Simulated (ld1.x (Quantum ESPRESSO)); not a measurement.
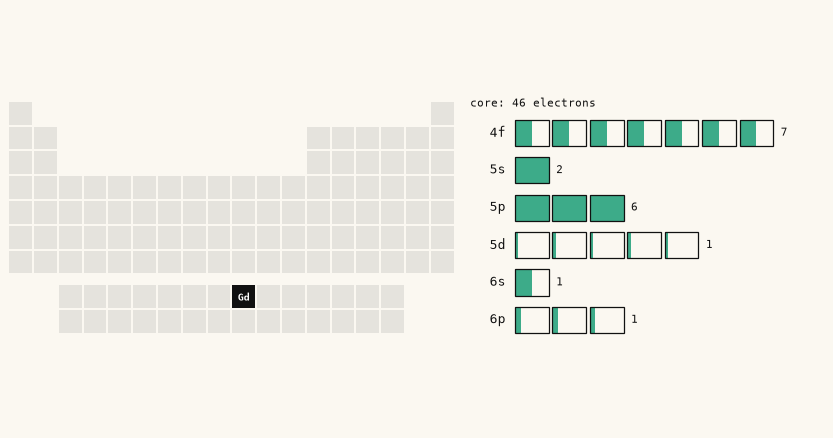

Left, the place of gadolinium in the periodic table; right, the valence shells of the reference configuration: a box for each of the 2l + 1 orbitals, shaded by the share of the shell that is filled, with the electron count at the right.

Run report: Gd, pseudopotential generation (part 1 of 2)

Gadolinium (Gd, Z = 64), core [Kr] 4d10, reference valence 4f7 5s2 5p6 5d1 6s1 6p1, valence charge 18. Computed at this level: ultrasoft potential, PBEsol, fully relativistic, made with ld1.x (Quantum ESPRESSO) 7.5.

### The input
```
 &input
   title='Gd', zed=64., rel=2, dft='PBESOL', iswitch=3,
   config='[Xe] 4f7 5d1 6s1 6p1', rel_dist='average',
   nld=7, rlderiv=2.45, eminld=-6.0, emaxld=5.0, deld=0.02
 /
 &inputp
   pseudotype=3, tm=.true., lloc=-2, rcloc=1.40,
   nlcc=.false.,
   file_pseudopw='Gd.UPF', file_wfcaegen='ae.wfc', file_wfcncgen='nc.wfc', file_beta='beta', file_chi='chi', file_wfcusgen='us.wfc'
 /
8
5S  1  0   2.00   0.00  1.85  2.15  0.0
6S  2  0   1.00   0.00  1.85  2.15  0.0
5P  2  1   6.00   0.00  2.05  2.25  0.0
6P  3  1   1.00   0.00  2.05  2.25  0.0
5D  3  2   1.00   0.00  1.75  2.15  0.0
5D  3  2   0.00   1.00  1.75  2.15  0.0
4F  4  3   7.00   0.00  1.10  1.55  0.0
4F  4  3   0.00   2.65  1.10  1.55  0.0
 &test
   configts(1)='4f7 5s2 5p6 5d1 6s1 6p1'
 /
```

### Input of the test run
```
 &input
   title='Gd', zed=64., rel=2, dft='PBESOL', iswitch=2,
   config='[Xe] 4f7 5d1 6s1 6p1', rel_dist='average'
 /
 &test
   file_pseudo='Gd.UPF', nconf=8,
   configts(1)='4f7 5s2 5p6 5d1 6s1 6p1',
   configts(2)='4f7 5s2 5p6 5d1 6s2 6p0',
   configts(3)='4f7 5s2 5p6 5d1 6s1 6p0',
   configts(4)='4f7 5s2 5p6 5d1 6s0 6p0',
   configts(5)='4f6 5s2 5p6 5d2 6s1 6p0',
   configts(6)='4f7 5s2 5p6 5d1 6s0 6p1',
   configts(7)='4f6 5s2 5p6 5d2 6s2 6p0',
   configts(8)='4f7 5s2 5p6 5d0 6s0 6p0'
 /
```

Hardware: 1 CPU thread, shared host.

Run as:
```bash
ld1.x < Gd.in > Gd.out
```

### Output
```
     Program LD1 v.7.5
 classical turning point too close to mesh           4           3           3
 classical turning point too close to mesh           4           3          -4
     --------------------------- All-electron run ----------------------------

     Gd
     dirac relativistic calculation

     atomic number is 64.00
     dft =PBESOL   lsd =0 sic =0 latt =0  beta=0.20 tr2=1.0E-14
     Exchange-correlation= PBESOL
                           (   1   4  10   8   0   0   0)
     mesh =1263 r(mesh) = 101.10069 a.u. xmin = -7.00 dx = 0.01250
     1 Ry =  13.60569312 eV, c = 137.03599908

     n l j   nl                  e(Ry)          e(Ha)          e(eV)
     Spin orbit split results
     1 0 0.5 1S 1( 2.00)     -3677.3215     -1838.6608    -50032.5079
     2 0 0.5 2S 1( 2.00)      -606.9677      -303.4838     -8258.2161
     2 1 0.5 2P 1( 2.00)      -576.3717      -288.1858     -7841.9360
     2 1 1.5 2P 1( 4.00)      -525.2579      -262.6289     -7146.4972
     3 0 0.5 3S 1( 2.00)      -134.6154       -67.3077     -1831.5352
     3 1 0.5 3P 1( 2.00)      -121.3589       -60.6794     -1651.1716
     3 1 1.5 3P 1( 4.00)      -110.8756       -55.4378     -1508.5397
     4 0 0.5 4S 1( 2.00)       -27.1726       -13.5863      -369.7023
     4 1 0.5 4P 1( 2.00)       -22.0139       -11.0070      -299.5146
     4 1 1.5 4P 1( 4.00)       -19.6757        -9.8378      -267.7009
     3 2 1.5 3D 1( 4.00)       -87.9788       -43.9894     -1197.0125
     3 2 2.5 3D 1( 6.00)       -85.6942       -42.8471     -1165.9286
     5 0 0.5 5S 1( 2.00)        -3.7473        -1.8737       -50.9852
     5 1 0.5 5P 1( 2.00)        -2.3258        -1.1629       -31.6442
     5 1 1.5 5P 1( 4.00)        -2.0039        -1.0019       -27.2638
     4 2 1.5 4D 1( 4.00)       -11.1770        -5.5885      -152.0706
     4 2 2.5 4D 1( 6.00)       -10.7542        -5.3771      -146.3189
     4 3 2.5 4F 1( 3.00)        -0.7666        -0.3833       -10.4303
     4 3 3.5 4F 1( 4.00)        -0.7110        -0.3555        -9.6737
     5 2 1.5 5D 1( 0.40)        -0.2749        -0.1374        -3.7400
     5 2 2.5 5D 1( 0.60)        -0.2536        -0.1268        -3.4501
     6 0 0.5 6S 1( 1.00)        -0.3582        -0.1791        -4.8742
     6 1 0.5 6P 1( 0.33)        -0.1548        -0.0774        -2.1064
     6 1 1.5 6P 1( 0.67)        -0.1349        -0.0674        -1.8350
     Averaged results
     1 0     1S 1( 2.00)     -3677.3215     -1838.6608    -50032.5079
     2 0     2S 1( 2.00)      -606.9677      -303.4838     -8258.2161
     2 1     2P 1( 6.00)      -542.2958      -271.1479     -7378.3101
     3 0     3S 1( 2.00)      -134.6154       -67.3077     -1831.5352
     3 1     3P 1( 6.00)      -114.3700       -57.1850     -1556.0837
     4 0     4S 1( 2.00)       -27.1726       -13.5863      -369.7023
     4 1     4P 1( 6.00)       -20.4551       -10.2275      -278.3055
     3 2     3D 1(10.00)       -86.6080       -43.3040     -1178.3622
     5 0     5S 1( 2.00)        -3.7473        -1.8737       -50.9852
     5 1     5P 1( 6.00)        -2.1112        -1.0556       -28.7239
     4 2     4D 1(10.00)       -10.9233        -5.4617      -148.6196
     4 3     4F 1( 7.00)        -0.7348        -0.3674        -9.9980
     5 2     5D 1( 1.00)        -0.2621        -0.1311        -3.5661
     6 0     6S 1( 1.00)        -0.3582        -0.1791        -4.8742
     6 1     6P 1( 1.00)        -0.1415        -0.0708        -1.9255

     final scf error:  9.6E-15 reached in  36 iterations

     Etot =  -22552.279658 Ry,  -11276.139829 Ha, -306839.396247 eV

     Ekin =   24594.489840 Ry,   12297.244920 Ha,  334625.081285 eV
     Encl =  -55406.526188 Ry,  -27703.263094 Ha, -753844.192327 eV
     Eh   =    8751.478297 Ry,    4375.739148 Ha,  119069.928080 eV
     Exc  =    -491.721607 Ry,    -245.860803 Ha,   -6690.213285 eV

     normalization and overlap integrals

     s(1S/1S) =  1.000000  <r> =   0.0219  <r2> =    0.0007  r(max) =   0.0140
     s(2S/2S) =  1.000000  <r> =   0.0928  <r2> =    0.0102  r(max) =   0.0794
     s(2P/2P) =  1.000000  <r> =   0.0775  <r2> =    0.0074  r(max) =   0.0603
     s(2P/2P) =  1.000000  <r> =   0.0843  <r2> =    0.0087  r(max) =   0.0658
     s(3S/3S) =  1.000000  <r> =   0.2441  <r2> =    0.0682  r(max) =   0.2239
     s(3P/3P) =  1.000000  <r> =   0.2337  <r2> =    0.0635  r(max) =   0.2130
     s(3P/3P) =  1.000000  <r> =   0.2468  <r2> =    0.0706  r(max) =   0.2239
     s(4S/4S) =  1.000000  <r> =   0.5529  <r2> =    0.3453  r(max) =   0.5174
     s(4P/4P) =  1.000000  <r> =   0.5648  <r2> =    0.3632  r(max) =   0.5174
     s(4P/4P) =  1.000000  <r> =   0.5944  <r2> =    0.4020  r(max) =   0.5440
     s(3D/3D) =  1.000000  <r> =   0.2188  <r2> =    0.0564  r(max) =   0.1788
     s(3D/3D) =  1.000000  <r> =   0.2229  <r2> =    0.0583  r(max) =   0.1811
     s(5S/5S) =  1.000000  <r> =   1.3326  <r2> =    1.9977  r(max) =   1.1956
     s(5P/5P) =  1.000000  <r> =   1.4934  <r2> =    2.5324  r(max) =   1.3049
     s(5P/5P) =  1.000000  <r> =   1.5888  <r2> =    2.8689  r(max) =   1.3718
     s(4D/4D) =  1.000000  <r> =   0.6301  <r2> =    0.4609  r(max) =   0.5577
     s(4D/4D) =  1.000000  <r> =   0.6406  <r2> =    0.4762  r(max) =   0.5647
     s(4F/4F) =  1.000000  <r> =   0.8583  <r2> =    0.9679  r(max) =   0.5647
     s(4F/4F) =  1.000000  <r> =   0.8710  <r2> =    1.0005  r(max) =   0.5718
     s(5D/5D) =  1.000000  <r> =   2.6695  <r2> =    8.7210  r(max) =   1.9225
     s(5D/5D) =  1.000000  <r> =   2.7605  <r2> =    9.3456  r(max) =   1.9711
     s(6S/6S) =  1.000000  <r> =   3.9082  <r2> =   17.3253  r(max) =   3.3321
     s(6P/6P) =  1.000000  <r> =   5.1304  <r2> =   30.1394  r(max) =   4.2786
     s(6P/6P) =  1.000000  <r> =   5.4536  <r2> =   34.0409  r(max) =   4.5545

     ------------------------ End of All-electron run ------------------------

     --------------------- Generating US pseudopotential ---------------------

      Generating local potential from pseudized AE potential:
      Matching radius rcloc =   1.4000
      Enforcing V''(0)=0 (lloc=-2)

      Local pseudo, rcloc= 1.407 Estimated cut-off energy=    15.93 Ry

     Fully relativistic calculation: |psi|^2

     Wfc 5S LC norm =  0.99972839 SC norm =  0.00027133 missing  0.00000028

     Wfc 6S LC norm =  0.99996861 SC norm =  0.00002925 missing  0.00000215

     Wfc 5P LC norm =  0.99978406 SC norm =  0.00021568 missing  0.00000026

     Wfc 5P LC norm =  0.99980808 SC norm =  0.00019054 missing  0.00000138

     Wfc 6P LC norm =  0.99998283 SC norm =  0.00001592 missing  0.00000126

     Wfc 6P LC norm =  0.99998474 SC norm =  0.00001268 missing  0.00000258

     Wfc 5D LC norm =  0.99992822 SC norm =  0.00007156 missing  0.00000022

     Wfc 5D LC norm =  0.99993270 SC norm =  0.00006022 missing  0.00000708

     Wfc 4F LC norm =  0.99946255 SC norm =  0.00053745 missing  0.00000000

     Wfc 4F LC norm =  0.99947291 SC norm =  0.00052669 missing  0.00000040

      Wfc   5S  rcut= 1.852  Using Troullier-Martins method
      Wfc-us  5S rcutus= 2.151  Estimated cut-off energy=    11.95 Ry

      Wfc   6S  rcut= 1.852  Using Troullier-Martins method
      Wfc-us  6S rcutus= 2.151  Estimated cut-off energy=    24.09 Ry

      Wfc   5P  rcut= 2.046  Using Troullier-Martins method
      Wfc-us  5P rcutus= 2.262  Estimated cut-off energy=    16.60 Ry

      Wfc   5P  rcut= 2.046  Using Troullier-Martins method
      Wfc-us  5P rcutus= 2.262  Estimated cut-off energy=    16.39 Ry

      Wfc   6P  rcut= 2.046  Using Troullier-Martins method
      Wfc-us  6P rcutus= 2.262  Estimated cut-off energy=    30.32 Ry

      Wfc   6P  rcut= 2.046  Using Troullier-Martins method
      Wfc-us  6P rcutus= 2.262  Estimated cut-off energy=    29.03 Ry

      Wfc   5D  rcut= 1.761  Using Troullier-Martins method
      Wfc-us  5D rcutus= 2.151  Estimated cut-off energy=    24.24 Ry

      Wfc   5D  rcut= 1.761  Using Troullier-Martins method
      Wfc-us  5D rcutus= 2.151  Estimated cut-off energy=    24.18 Ry

      Wfc   5D  rcut= 1.761  Using Troullier-Martins method
      Wfc-us  5D rcutus= 2.151  Estimated cut-off energy=    28.28 Ry

      Wfc   5D  rcut= 1.761  Using Troullier-Martins method
      Wfc-us  5D rcutus= 2.151  Estimated cut-off energy=    27.89 Ry

      Wfc   4F  rcut= 1.095  Using Troullier-Martins method
      Wfc-us  4F rcutus= 1.554  Estimated cut-off energy=    66.36 Ry

      Wfc   4F  rcut= 1.095  Using Troullier-Martins method
      Wfc-us  4F rcutus= 1.554  Estimated cut-off energy=    66.29 Ry

      Wfc   4F  rcut= 1.095  Using Troullier-Martins method
      Wfc-us  4F rcutus= 1.554  Estimated cut-off energy=    58.20 Ry

      Wfc   4F  rcut= 1.095  Using Troullier-Martins method
      Wfc-us  4F rcutus= 1.554  Estimated cut-off energy=    58.06 Ry

     ------------------- End of pseudopotential generation -------------------

 classical turning point too close to mesh           4           3           3
 classical turning point too close to mesh           4           3          -4
     --------------------------- All-electron run ----------------------------

     Gd
     dirac relativistic calculation

     atomic number is 64.00
     dft =PBESOL   lsd =0 sic =0 latt =0  beta=0.20 tr2=1.0E-14
     Exchange-correlation= PBESOL
                           (   1   4  10   8   0   0   0)
     mesh =1263 r(mesh) = 101.10069 a.u. xmin = -7.00 dx = 0.01250
     1 Ry =  13.60569312 eV, c = 137.03599908

     n l j   nl                  e(Ry)          e(Ha)          e(eV)
     Spin orbit split results
     1 0 0.5 1S 1( 2.00)     -3677.3215     -1838.6608    -50032.5079
     2 0 0.5 2S 1( 2.00)      -606.9677      -303.4838     -8258.2161
     2 1 0.5 2P 1( 2.00)      -576.3717      -288.1858     -7841.9360
     2 1 1.5 2P 1( 4.00)      -525.2579      -262.6289     -7146.4972
     3 0 0.5 3S 1( 2.00)      -134.6154       -67.3077     -1831.5352
     3 1 0.5 3P 1( 2.00)      -121.3589       -60.6794     -1651.1716
     3 1 1.5 3P 1( 4.00)      -110.8756       -55.4378     -1508.5397
     4 0 0.5 4S 1( 2.00)       -27.1726       -13.5863      -369.7023
     4 1 0.5 4P 1( 2.00)       -22.0139       -11.0070      -299.5146
     4 1 1.5 4P 1( 4.00)       -19.6757        -9.8378      -267.7009
     3 2 1.5 3D 1( 4.00)       -87.9788       -43.9894     -1197.0125
     3 2 2.5 3D 1( 6.00)       -85.6942       -42.8471     -1165.9286
     5 0 0.5 5S 1( 2.00)        -3.7473        -1.8737       -50.9852
     5 1 0.5 5P 1( 2.00)        -2.3258        -1.1629       -31.6442
     5 1 1.5 5P 1( 4.00)        -2.0039        -1.0019       -27.2638
     4 2 1.5 4D 1( 4.00)       -11.1770        -5.5885      -152.0706
     4 2 2.5 4D 1( 6.00)       -10.7542        -5.3771      -146.3189
     4 3 2.5 4F 1( 3.00)        -0.7666        -0.3833       -10.4303
     4 3 3.5 4F 1( 4.00)        -0.7110        -0.3555        -9.6737
     5 2 1.5 5D 1( 0.40)        -0.2749        -0.1374        -3.7400
     5 2 2.5 5D 1( 0.60)        -0.2536        -0.1268        -3.4501
     6 0 0.5 6S 1( 1.00)        -0.3582        -0.1791        -4.8742
     6 1 0.5 6P 1( 0.33)        -0.1548        -0.0774        -2.1064
     6 1 1.5 6P 1( 0.67)        -0.1349        -0.0674        -1.8350
     Averaged results
     1 0     1S 1( 2.00)     -3677.3215     -1838.6608    -50032.5079
     2 0     2S 1( 2.00)      -606.9677      -303.4838     -8258.2161
     2 1     2P 1( 6.00)      -542.2958      -271.1479     -7378.3101
     3 0     3S 1( 2.00)      -134.6154       -67.3077     -1831.5352
     3 1     3P 1( 6.00)      -114.3700       -57.1850     -1556.0837
     4 0     4S 1( 2.00)       -27.1726       -13.5863      -369.7023
     4 1     4P 1( 6.00)       -20.4551       -10.2275      -278.3055
     3 2     3D 1(10.00)       -86.6080       -43.3040     -1178.3622
     5 0     5S 1( 2.00)        -3.7473        -1.8737       -50.9852
     5 1     5P 1( 6.00)        -2.1112        -1.0556       -28.7239
     4 2     4D 1(10.00)       -10.9233        -5.4617      -148.6196
     4 3     4F 1( 7.00)        -0.7348        -0.3674        -9.9980
     5 2     5D 1( 1.00)        -0.2621        -0.1311        -3.5661
     6 0     6S 1( 1.00)        -0.3582        -0.1791        -4.8742
     6 1     6P 1( 1.00)        -0.1415        -0.0708        -1.9255

     final scf error:  9.6E-15 reached in  36 iterations

     Etot =  -22552.279658 Ry,  -11276.139829 Ha, -306839.396247 eV

     Ekin =   24594.489840 Ry,   12297.244920 Ha,  334625.081285 eV
     Encl =  -55406.526188 Ry,  -27703.263094 Ha, -753844.192327 eV
     Eh   =    8751.478297 Ry,    4375.739148 Ha,  119069.928080 eV
     Exc  =    -491.721607 Ry,    -245.860803 Ha,   -6690.213285 eV

     normalization and overlap integrals

     s(1S/1S) =  1.000000  <r> =   0.0219  <r2> =    0.0007  r(max) =   0.0140
     s(2S/2S) =  1.000000  <r> =   0.0928  <r2> =    0.0102  r(max) =   0.0794
     s(2P/2P) =  1.000000  <r> =   0.0775  <r2> =    0.0074  r(max) =   0.0603
     s(2P/2P) =  1.000000  <r> =   0.0843  <r2> =    0.0087  r(max) =   0.0658
     s(3S/3S) =  1.000000  <r> =   0.2441  <r2> =    0.0682  r(max) =   0.2239
     s(3P/3P) =  1.000000  <r> =   0.2337  <r2> =    0.0635  r(max) =   0.2130
     s(3P/3P) =  1.000000  <r> =   0.2468  <r2> =    0.0706  r(max) =   0.2239
     s(4S/4S) =  1.000000  <r> =   0.5529  <r2> =    0.3453  r(max) =   0.5174
     s(4P/4P) =  1.000000  <r> =   0.5648  <r2> =    0.3632  r(max) =   0.5174
     s(4P/4P) =  1.000000  <r> =   0.5944  <r2> =    0.4020  r(max) =   0.5440
     s(3D/3D) =  1.000000  <r> =   0.2188  <r2> =    0.0564  r(max) =   0.1788
     s(3D/3D) =  1.000000  <r> =   0.2229  <r2> =    0.0583  r(max) =   0.1811
     s(5S/5S) =  1.000000  <r> =   1.3326  <r2> =    1.9977  r(max) =   1.1956
     s(5P/5P) =  1.000000  <r> =   1.4934  <r2> =    2.5324  r(max) =   1.3049
     s(5P/5P) =  1.000000  <r> =   1.5888  <r2> =    2.8689  r(max) =   1.3718
     s(4D/4D) =  1.000000  <r> =   0.6301  <r2> =    0.4609  r(max) =   0.5577
     s(4D/4D) =  1.000000  <r> =   0.6406  <r2> =    0.4762  r(max) =   0.5647
     s(4F/4F) =  1.000000  <r> =   0.8583  <r2> =    0.9679  r(max) =   0.5647
     s(4F/4F) =  1.000000  <r> =   0.8710  <r2> =    1.0005  r(max) =   0.5718
     s(5D/5D) =  1.000000  <r> =   2.6695  <r2> =    8.7210  r(max) =   1.9225
     s(5D/5D) =  1.000000  <r> =   2.7605  <r2> =    9.3456  r(max) =   1.9711
     s(6S/6S) =  1.000000  <r> =   3.9082  <r2> =   17.3253  r(max) =   3.3321
     s(6P/6P) =  1.000000  <r> =   5.1304  <r2> =   30.1394  r(max) =   4.2786
     s(6P/6P) =  1.000000  <r> =   5.4536  <r2> =   34.0409  r(max) =   4.5545

     ------------------------ End of All-electron run ------------------------

     Computing logarithmic derivative in   2.45318
     Message from routine run_pseudo:
     Warning: convergence not achieved
     Computing logarithmic derivative in   2.45318
     Computing the partial wave expansion
     R is outside the sphere for l=    0 j= 0.50
     R is outside the sphere for l=    0 j= 0.50
     R is outside the sphere for l=    1 j= 0.50
     R is outside the sphere for l=    1 j= 0.50
     R is outside the sphere for l=    1 j= 1.50
     R is outside the sphere for l=    1 j= 1.50
     R is outside the sphere for l=    2 j= 1.50
     R is outside the sphere for l=    2 j= 1.50
     R is outside the sphere for l=    2 j= 2.50
     R is outside the sphere for l=    2 j= 2.50
     R is outside the sphere for l=    3 j= 2.50
     R is outside the sphere for l=    3 j= 2.50
     R is outside the sphere for l=    3 j= 3.50
     R is outside the sphere for l=    3 j= 3.50

     ---------------------- Testing the pseudopotential ----------------------

     Gd
     dirac relativistic calculation

     atomic number is 64.00   valence charge is 18.00
     dft =PBESOL   lsd =0 sic =0 latt =0  beta=0.20 tr2=1.0E-14
     mesh =1263 r(mesh) = 101.10069 xmin = -7.00 dx = 0.01250

     n l  j  nl             e AE (Ry)       e PS (Ry)    De AE-PS (Ry)
     4 3 2.5 4F   1( 3.00)       -0.76661       -0.87149        0.10487  !
     4 3 3.5 4F   1( 4.00)       -0.71100       -0.81526        0.10426  !
     1 0 0.5 5S   1( 2.00)       -3.74734       -3.82920        0.08185  !
     2 1 0.5 5P   1( 2.00)       -2.32581       -2.40421        0.07840  !
     2 1 1.5 5P   1( 4.00)       -2.00385       -2.08059        0.07674  !
     3 2 1.5 5D   1( 0.40)       -0.27489       -0.33351        0.05862  !
     3 2 2.5 5D   1( 0.60)       -0.25358       -0.31095        0.05737  !
     2 0 0.5 6S   1( 1.00)       -0.35825       -0.31331       -0.04493  !
     3 1 0.5 6P   1( 0.33)       -0.15482       -0.14468       -0.01014  !
     3 1 1.5 6P   1( 0.67)       -0.13487       -0.12924       -0.00563  !

     eps = 6.7E-11  iter =201

     Etot =  -22552.279658 Ry,  -11276.139829 Ha, -306839.396247 eV
     Etotps =  -219.331001 Ry,    -109.665501 Ha,   -2984.150299 eV

     Ekin =      51.183479 Ry,      25.591739 Ha,     696.386707 eV
     Encl =    -499.973494 Ry,    -249.986747 Ha,   -6802.485924 eV
     Ehrt =     198.868643 Ry,      99.434322 Ha,    2705.745730 eV
     Ecxc =     -22.579906 Ry,     -11.289953 Ha,    -307.215273 eV
     Epseu=      53.170276 Ry,      26.585138 Ha,     723.418462 eV

     ---------------------- End of pseudopotential test ----------------------
```

### Output of the test run (extracts)
```
     ---------------------- Testing the pseudopotential ----------------------

     Gd
     dirac relativistic calculation

     atomic number is 64.00   valence charge is 18.00
     dft =PBESOL   lsd =0 sic =0 latt =0  beta=0.20 tr2=1.0E-14
     mesh =1263 r(mesh) = 101.10069 xmin = -7.00 dx = 0.01250

     n l  j  nl             e AE (Ry)       e PS (Ry)    De AE-PS (Ry)
     4 3 2.5 4F   1( 3.00)       -0.76661       -0.87149        0.10487  !
     4 3 3.5 4F   1( 4.00)       -0.71100       -0.81526        0.10426  !
     1 0 0.5 5S   1( 2.00)       -3.74734       -3.82920        0.08185  !
     2 1 0.5 5P   1( 2.00)       -2.32581       -2.40421        0.07840  !
     2 1 1.5 5P   1( 4.00)       -2.00385       -2.08059        0.07674  !
     3 2 1.5 5D   1( 0.40)       -0.27489       -0.33351        0.05862  !
     3 2 2.5 5D   1( 0.60)       -0.25358       -0.31095        0.05737  !
     2 0 0.5 6S   1( 1.00)       -0.35825       -0.31331       -0.04493  !
     3 1 0.5 6P   1( 0.33)       -0.15482       -0.14468       -0.01014  !
     3 1 1.5 6P   1( 0.67)       -0.13487       -0.12924       -0.00563  !

     eps = 3.9E-12  iter =201

     Etot =  -22552.279658 Ry,  -11276.139829 Ha, -306839.396246 eV
     Etotps =  -219.331001 Ry,    -109.665501 Ha,   -2984.150299 eV

     Ekin =      51.183479 Ry,      25.591739 Ha,     696.386707 eV
     Encl =    -499.973494 Ry,    -249.986747 Ha,   -6802.485924 eV
     Ehrt =     198.868643 Ry,      99.434322 Ha,    2705.745730 eV
     Ecxc =     -22.579906 Ry,     -11.289953 Ha,    -307.215273 eV
     Epseu=      53.170276 Ry,      26.585138 Ha,     723.418462 eV

     ---------------------- End of pseudopotential test ----------------------
```

(Continued in part 2.) Outcome of the run: generated; the Bessel test doesn't meet the 5s level; the pseudo-atom misses its reference levels by up to 1.43 eV (4f).

Run time: the calculation behind this took 8.1 s of wall time on one thread (processor not recorded).
